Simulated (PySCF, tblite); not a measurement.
# C₃H₁₀AlGeN: geometry, infrared bands and NMR shifts

Aim: predict the infrared bands and NMR shifts of C₃H₁₀AlGeN (`CC#[N+][AlH2-][CH2][GeH3]`).

Programs: tblite 0.8.0 and PySCF 2.14.0, with density-fitted response routines of our own. Each step states its level of theory. These are calculated values for one molecule in the gas phase, unless marked as measured. Atoms count from 0, in the outputs and in this text.

### 1 The starting structure

16 atoms, charge 0, multiplicity 1; geometry from: force field or distance geometry start.

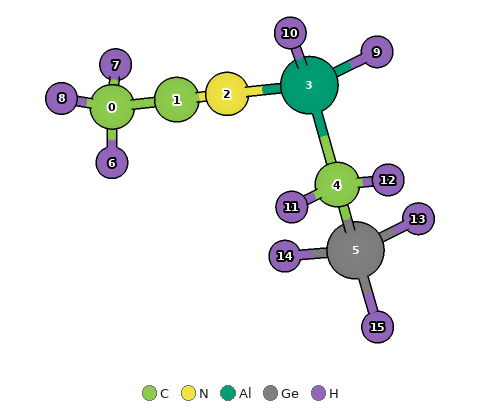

The starting geometry (carbon green, nitrogen yellow, aluminium teal, germanium grey, hydrogen purple), atoms numbered.

### 2 Relaxing the molecule with GFN2-xTB

Job settings and geometry (Å):

```
{"job": {"kind": "relax", "xc": "GFN2-xTB", "basis": "xTB"}, "charge": 0, "multiplicity": 1}
C      3.340100    -0.407700     0.134300
C      2.019800     0.253800     0.065700
N      0.999700     0.761800     0.031600
Al    -0.684800     1.594300    -0.056500
C     -2.006100     0.315600    -0.819400
Ge    -2.044200    -1.313600     0.229900
H      3.192400    -1.499500     0.210100
H      3.894400    -0.033500     1.026200
H      3.909900    -0.173100    -0.783800
H     -1.149600     1.989900     1.430500
H     -0.599700     2.890000    -0.965100
H     -1.717300     0.071500    -1.867500
H     -3.017000     0.784000    -0.811900
H     -2.434700    -0.972200     1.688000
H     -0.635900    -1.956000     0.222400
H     -3.074700    -2.296200    -0.360100
```

On the command line:

```bash
OMP_NUM_THREADS=1 python probes_run.py task.json out
```

One launch serves the whole session: the jobs run in the order shown.

What it wrote:

```text
step      E/eV     max force
  0    -472.85145    3.007
  1    -472.95606    4.389
  2    -473.15537    1.014
  3    -473.20019    0.756
  4    -473.23826    0.404
  5    -473.26189    0.463
  6    -473.28000    0.366
  7    -473.29292    0.334
  8    -473.30725    0.322
  9    -473.31822    0.277
 10    -473.32591    0.300
 11    -473.33138    0.266
 12    -473.33787    0.243
 13    -473.34616    0.262
 14    -473.35287    0.172
 15    -473.35632    0.114
 16    -473.35808    0.098
 17    -473.35966    0.117
 18    -473.36135    0.105
 19    -473.36274    0.123
 20    -473.36387    0.100
 21    -473.36496    0.082
 22    -473.36603    0.085
 23    -473.36682    0.069
 24    -473.36731    0.054
 25    -473.36770    0.046
 26    -473.36814    0.048
 27    -473.36862    0.057
 28    -473.36907    0.059
 29    -473.36948    0.045
 30    -473.36990    0.056
 31    -473.37039    0.060
 32    -473.37088    0.074
 33    -473.37128    0.057
 34    -473.37155    0.036
 35    -473.37175    0.036
 36    -473.37198    0.052
 37    -473.37230    0.068
 38    -473.37268    0.060
 39    -473.37298    0.036
 40    -473.37315    0.031
 41    -473.37325    0.030
 42    -473.37337    0.032
 43    -473.37352    0.035
 44    -473.37366    0.029
 45    -473.37376    0.023
 46    -473.37384    0.023
 47    -473.37393    0.022
 48    -473.37403    0.022
 49    -473.37410    0.017
 50    -473.37416    0.018
 51    -473.37422    0.018
 52    -473.37433    0.027
 53    -473.37451    0.045
 54    -473.37474    0.055
 55    -473.37494    0.044
 56    -473.37509    0.036
 57    -473.37527    0.042
 58    -473.37556    0.051
 59    -473.37600    0.075
 60    -473.37642    0.064
 61    -473.37667    0.033
 62    -473.37680    0.030
 63    -473.37696    0.043
 64    -473.37726    0.073
 65    -473.37771    0.086
 66    -473.37821    0.071
 67    -473.37857    0.045
 68    -473.37881    0.043
 69    -473.37903    0.067
 70    -473.37931    0.069
 71    -473.37962    0.041
 72    -473.37990    0.050
 73    -473.38018    0.054
 74    -473.38047    0.074
 75    -473.38083    0.071
 76    -473.38116    0.030
 77    -473.38131    0.028
 78    -473.38144    0.040
 79    -473.38162    0.042
 80    -473.38182    0.032
 81    -473.38198    0.028
 82    -473.38209    0.022
 83    -473.38217    0.023
 84    -473.38225    0.027
 85    -473.38236    0.037
 86    -473.38251    0.036
 87    -473.38271    0.039
 88    -473.38289    0.027
 89    -473.38302    0.025
 90    -473.38315    0.036
 91    -473.38330    0.047
 92    -473.38358    0.056
 93    -473.38386    0.044
 94    -473.38416    0.031
 95    -473.38424    0.089
 96    -473.38467    0.057
 97    -473.38502    0.047
 98    -473.38527    0.082
 99    -473.38582    0.064
100    -473.38620    0.042
101    -473.38665    0.057
102    -473.38688    0.042
103    -473.38703    0.034
104    -473.38747    0.037
105    -473.38782    0.084
106    -473.38826    0.242
107    -473.38906    0.067
108    -473.38977    0.138
109    -473.39068    0.133
110    -473.39137    0.063
111    -473.39196    0.045
112    -473.39232    0.061
113    -473.39268    0.065
114    -473.39324    0.056
115    -473.39421    0.088
116    -473.39544    0.130
117    -473.39695    0.117
118    -473.39806    0.063
119    -473.39861    0.050
120    -473.39888    0.052
121    -473.39943    0.056
122    -473.39997    0.113
123    -473.40057    0.102
124    -473.40142    0.055
125    -473.40240    0.077
126    -473.40299    0.062
127    -473.40394    0.064
128    -473.40463    0.063
129    -473.40539    0.083
130    -473.40588    0.052
131    -473.40623    0.047
132    -473.40660    0.053
133    -473.40718    0.077
134    -473.40806    0.087
135    -473.40921    0.103
136    -473.41043    0.092
137    -473.41171    0.108
138    -473.41287    0.107
139    -473.41417    0.073
140    -473.41472    0.107
141    -473.41560    0.071
142    -473.41595    0.053
143    -473.41626    0.028
144    -473.41637    0.023
145    -473.41648    0.024
146    -473.41658    0.033
147    -473.41665    0.028
148    -473.41673    0.023
149    -473.41679    0.020
150    -473.41684    0.018
151    -473.41689    0.012
152    -473.41693    0.014
153    -473.41697    0.019
154    -473.41699    0.014
155    -473.41700    0.011
156    -473.41702    0.011
157    -473.41703    0.018
158    -473.41705    0.024
159    -473.41709    0.025
160    -473.41714    0.020
161    -473.41720    0.018
162    -473.41727    0.022
163    -473.41732    0.016
164    -473.41735    0.013
165    -473.41738    0.012
166    -473.41741    0.015
167    -473.41745    0.018
168    -473.41750    0.018
169    -473.41757    0.025
170    -473.41765    0.030
171    -473.41772    0.026
172    -473.41778    0.022
173    -473.41781    0.016
174    -473.41783    0.008
```

Hardware: 1 thread of Arm Neoverse N1, shared host.

Step by step: (not every step is listed)

| step | energy from step 0 (eV) | largest force (eV/Å) |
| --- | --- | --- |
| 0 | 0.0000 | 3.0073 |
| 1 | -0.1046 | 4.3889 |
| 2 | -0.3039 | 1.0138 |
| 3 | -0.3487 | 0.7563 |
| 4 | -0.3868 | 0.4035 |
| 5 | -0.4104 | 0.4628 |
| 6 | -0.4285 | 0.3655 |
| 7 | -0.4415 | 0.3336 |
| 8 | -0.4558 | 0.3219 |
| 24 | -0.5159 | 0.0543 |
| 40 | -0.5217 | 0.0310 |
| 56 | -0.5236 | 0.0357 |
| 72 | -0.5285 | 0.0500 |
| 88 | -0.5314 | 0.0275 |
| 104 | -0.5360 | 0.0372 |
| 120 | -0.5474 | 0.0524 |
| 136 | -0.5590 | 0.0922 |
| 152 | -0.5655 | 0.0140 |
| 168 | -0.5661 | 0.0183 |
| 169 | -0.5661 | 0.0253 |
| 170 | -0.5662 | 0.0297 |
| 171 | -0.5663 | 0.0265 |
| 172 | -0.5663 | 0.0223 |
| 173 | -0.5664 | 0.0163 |
| 174 | -0.5664 | 0.0081 |

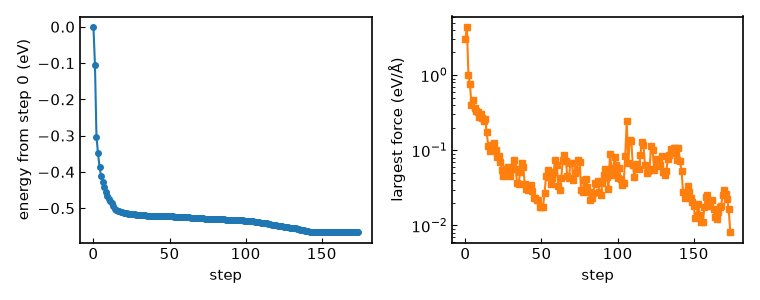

Energy and largest force along the relaxation.

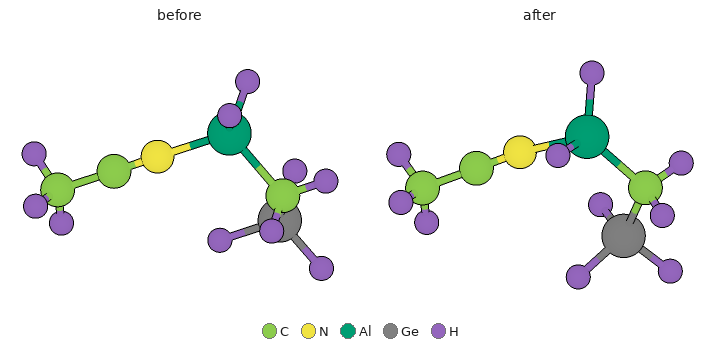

The geometry before (left) and after (right).

Distances of close pairs at the start and the end, largest changes first:

```
   bond  before (Å)  after (Å)  change (Å)
 N2–Al3       1.881      1.990      +0.109
  C0–C1       1.478      1.422      -0.056
 Al3–H9       1.607      1.557      -0.050
Ge5–H13       1.548      1.506      -0.042
Ge5–H14       1.548      1.509      -0.039
Ge5–H15       1.541      1.510      -0.032
  C0–H7       1.115      1.090      -0.025
 Al3–C4       1.991      2.014      +0.023
```

The final coordinates are the input of the step that follows.

### 3 Infrared spectrum with GFN2-xTB

Job settings and geometry (Å):

```
{"job": {"kind": "ir", "xc": "GFN2-xTB", "basis": "xTB"}, "charge": 0, "multiplicity": 1}
C      3.093796    -0.421447     0.390033
C      1.831143     0.233053     0.371640
N      0.809938     0.754117     0.373247
Al    -0.729053     1.823220    -0.297478
C     -2.189867     0.456242    -0.525776
Ge    -1.769216    -1.406228    -0.087832
H      2.941292    -1.500608     0.407584
H      3.651863    -0.118155     1.275979
H      3.655948    -0.148422    -0.503231
H     -0.836143     2.825346     0.889636
H      0.035086     2.284360    -1.588287
H     -2.562724     0.455015    -1.561413
H     -3.056316     0.732190     0.094720
H     -1.269903    -1.605215     1.318655
H     -0.681300    -1.996671    -0.950284
H     -2.932144    -2.357852    -0.232884
```

What it wrote:

```text
mode    cm-1     km/mol
  1     -27.6      6.49
  2      16.7      0.09
  3      35.2      5.49
  4      51.4      0.37
  5      67.0      1.78
  6     115.5      0.51
  7     145.6      0.90
  8     291.3      1.37
  9     299.5      0.92
 10     352.0      2.46
 11     370.6      0.86
 12     385.4      8.12
 13     433.2      2.28
 14     441.8     29.17
 15     503.7      4.88
 16     580.9    263.61
 17     650.5    634.95
 18     661.9    108.75
 19     748.1    703.90
 20     816.0    374.00
 21     868.5    124.78
 22     877.6    198.14
 23     941.0      1.18
 24     982.4     25.44
 25     983.8     25.64
 26    1004.8    132.06
 27    1019.1     16.53
 28    1353.3     55.70
 29    1388.2     19.56
 30    1389.2     21.02
 31    1400.3      4.61
 32    1666.2    365.90
 33    1722.2    366.47
 34    1880.3    234.52
 35    1962.9    587.77
 36    1983.2    588.43
 37    2374.7    228.34
 38    2833.3     66.22
 39    2849.3     25.22
 40    3012.2      1.17
 41    3013.8      0.86
 42    3015.9      2.12
```

The strongest bands and the atoms that carry them (share of the mass-weighted mode):

| cm⁻¹ | km/mol | atoms |
| --- | --- | --- |
| 581 | 263.6 | C4 24 %, H12 14 %, H10 13 %, H9 12 % |
| 650 | 635.0 | H10 32 %, H9 27 %, Al3 16 %, C4 13 % |
| 748 | 703.9 | H10 40 %, H9 40 % |
| 816 | 374.0 | H14 29 %, H13 29 %, H15 27 % |
| 1666 | 365.9 | H10 96 % |
| 1722 | 366.5 | H9 96 % |
| 1963 | 587.8 | H15 50 %, H14 46 % |
| 1983 | 588.4 | H13 74 %, H14 19 % |

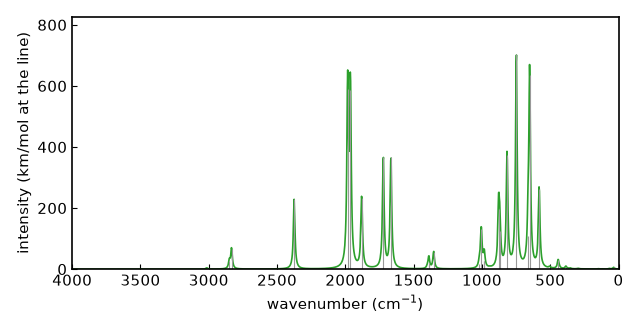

The infrared spectrum from these modes, unscaled. Lines are broadened to a width of 14 cm⁻¹ (Lorentzian).

### 4 Nuclear shieldings: PBE0/pcSseg-1

Same as in step 3 but for these lines:

```diff
@@ -1,2 +1,2 @@
-{"job": {"kind": "ir", "xc": "GFN2-xTB", "basis": "xTB"}, "charge": 0, "multiplicity": 1}
+{"job": {"kind": "nmr", "xc": "PBE0", "basis": "pcSseg-1"}, "charge": 0, "multiplicity": 1}
 C      3.093796    -0.421447     0.390033
```

With the program's defaults for keys left out, this is: GIAO PBE0/pcSseg-1 NMR shielding, non-relativistic, gas phase.

What it wrote:

```text
coarse grid: 59152 points
cycle   1  E = -2493.5519505141  dE = -3.449e-01  |g| = 9.727e-01  |ddm| = 3.573e+00
cycle   2  E = -2493.3710491313  dE =  1.809e-01  |g| = 1.293e+00  |ddm| = 1.291e+00
cycle   3  E = -2493.6289315697  dE = -2.579e-01  |g| = 4.035e-01  |ddm| = 9.503e-01
cycle   4  E = -2493.6611477780  dE = -3.222e-02  |g| = 9.451e-02  |ddm| = 2.435e-01
cycle   5  E = -2493.6627064837  dE = -1.559e-03  |g| = 2.201e-02  |ddm| = 7.461e-02
cycle   6  E = -2493.6628360165  dE = -1.295e-04  |g| = 5.256e-03  |ddm| = 2.331e-02
cycle   7  E = -2493.6628412453  dE = -5.229e-06  |g| = 8.218e-04  |ddm| = 4.755e-03
final grid: 123264 points
cycle   8  E = -2493.6628649886  dE = -1.985e-08  |g| = 9.441e-04  |ddm| = 2.045e-03
cycle   9  E = -2493.6628647119  dE =  2.767e-07  |g| = 1.551e-03  |ddm| = 1.606e-03
cycle  10  E = -2493.6628651334  dE = -4.215e-07  |g| = 3.588e-04  |ddm| = 9.686e-04
cycle  11  E = -2493.6628651610  dE = -2.764e-08  |g| = 4.224e-05  |ddm| = 2.272e-04
cycle  12  E = -2493.6628651613  dE = -2.565e-10  |g| = 4.672e-06  |ddm| = 2.862e-05
converged SCF energy = -2493.6628651613

GIAO shielding tensors (ppm)
atom      isotropic    diamagn.    paramagn.     s11        s22        s33       span
  0 C      186.261     250.082     -63.821    178.036    178.457    202.291     24.255
  1 C       56.053     271.138    -215.085    -49.425    -47.940    265.522    314.947
  2 N       24.735     336.346    -311.611   -126.820   -120.751    321.775    448.595
  3 Al     425.070     795.853    -370.783    403.528    418.028    453.653     50.125
  4 C      208.161     252.122     -43.960    201.806    209.898    212.781     10.975
  5 Ge    1564.643    2757.775   -1193.132   1469.881   1507.217   1716.831    246.950
  6 H       29.252      29.158       0.094     23.929     28.091     35.735     11.806
  7 H       29.363      25.526       3.838     24.426     26.834     36.830     12.404
  8 H       29.328      26.815       2.513     24.514     27.054     36.417     11.903
  9 H       27.788      29.733      -1.946     24.445     26.013     32.905      8.461
 10 H       27.422      30.191      -2.769     24.035     26.243     31.987      7.952
 11 H       32.256      30.044       2.212     26.421     28.861     41.485     15.064
 12 H       32.223      29.516       2.707     26.181     28.917     41.572     15.391
 13 H       28.243      31.728      -3.485     21.772     23.854     39.102     17.330
 14 H       28.299      32.294      -3.995     21.939     23.952     39.006     17.067
 15 H       27.857      29.690      -1.833     20.978     22.201     40.393     19.415
```

It took 52 s on 1 thread of Arm Neoverse N1, shared host; peak memory 0.87 GiB.

The references, computed at this level on geometries of the same kind, shield at (ppm): ¹H TMS 31.72, ¹³C TMS 186.9, ¹⁵N NH3 267.7, ⁷³Ge GeMe4 1331, ²⁷Al AlH4- 490.0. Their shielding less the atom's gives the shift. The references are single molecules in the gas phase, so shifts against H2O, NH3, PH3, H3PO4 or CFCl3 are not on the usual liquid scales and can be off by tens of ppm. Shifts against hydride references such as AlH4− lie on their own scale. Atoms listed in one row are averaged.

```
        atoms                                 environment  σ (ppm)  δ (ppm)
           C1                       nitrilium-type carbon     56.1    130.9
           C0                methyl carbon α to a nitrile    186.3      0.7
           C4                 sp3 CH2 bonded to Al and Ge    208.2    -21.2
      H9, H10     hydrogen on an aluminium bonded to C, N    27.60     4.11
H13, H14, H15         hydrogen on a germanium bonded to C    28.13     3.58
   H6, H7, H8  hydrogen on a methyl carbon α to a nitrile    29.31     2.40
     H11, H12  hydrogen on an sp3 CH2 bonded to Al and Ge    32.24    -0.52
           N2            donor nitrogen of a Lewis adduct     24.7    243.0
          Al3               aluminium bonded to C, N, 2 H    425.1     64.9
          Ge5                  germanium bonded to C, 3 H     1565     -234
```

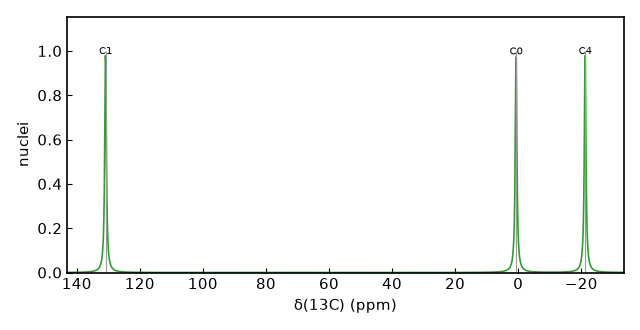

¹³C lines at the computed shifts, without couplings. Lines are broadened to a width of 0.61 ppm (Lorentzian).

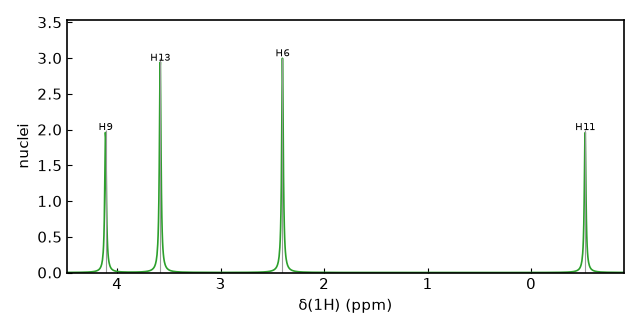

¹H lines at the computed shifts, without couplings. Lines are broadened to a width of 0.02 ppm (Lorentzian).

The run also stored atomic charges by several schemes (e):

| atoms | Mulliken | IAO | Hirshfeld | ESP fit |
| --- | --- | --- | --- | --- |
| C0 | -0.19 | -0.46 | -0.06 | -0.55 |
| C1 | 0.25 | 0.27 | 0.20 | 0.50 |
| N2 | -0.45 | -0.17 | -0.08 | -0.35 |
| Al3 | 0.83 | 0.62 | 0.33 | 0.69 |
| C4 | -0.85 | -0.85 | -0.30 | -0.51 |
| Ge5 | 0.21 | 0.47 | 0.26 | 0.36 |

Hirshfeld charges:

C0 -0.06; C1 0.20; N2 -0.08; Al3 0.33; C4 -0.30; Ge5 0.26; H6 0.09; H7 0.09; H8 0.09; H9 -0.20; H10 -0.21; H11 0.02; H12 0.02; H13 -0.09; H14 -0.10; H15 -0.09

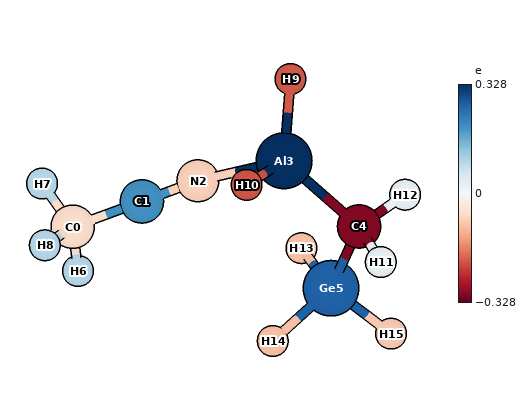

Hirshfeld charges, as colours on the atoms.

Mayer bond orders: C0–C1 1.08, C1–N2 2.69, N2–Al3 0.36, Al3–C4 0.74, C4–Ge5 1.02.

### 5 Outcome

| quantity | value |
| --- | --- |
| strongest single infrared mode (GFN2-xTB) | 748 cm⁻¹, 704 km/mol |
| zero-point energy (GFN2-xTB) | 65.0 kcal/mol |
| ¹³C shifts against TMS (PBE0/pcSseg-1) | 130.9, 0.7, -21.2 ppm |
| ¹H shifts against TMS (PBE0/pcSseg-1, means over atoms taken as alike) | 4.11, 3.58, 2.40, -0.52 ppm |
| ¹⁵N shifts against NH3 (PBE0/pcSseg-1) | 243.0 ppm |
| ²⁷Al shifts against AlH4- (PBE0/pcSseg-1) | 64.9 ppm |
| ⁷³Ge shifts against GeMe4 (PBE0/pcSseg-1) | -234 ppm |

**Reading.** Relaxing lowered the energy by 0.566 eV in 174 steps; the close pair that moved most is N2–Al3, from 1.881 to 1.990 Å. The lowest mode is imaginary (28i cm⁻¹), so the xTB geometry is not a minimum. The strongest single mode, at 748 cm⁻¹, moves mainly H10 and H9. GFN2-xTB is a fitted tight-binding method: band positions and strengths are rough. Its intensities can rank the bands wrongly. At PBE0/pcSseg-1: The widest tensor belongs to N2: span 449 ppm, with a paramagnetic part of -312 ppm. Spin-orbit coupling is left out, which matters for shieldings and couplings at and beside the heavy atoms.
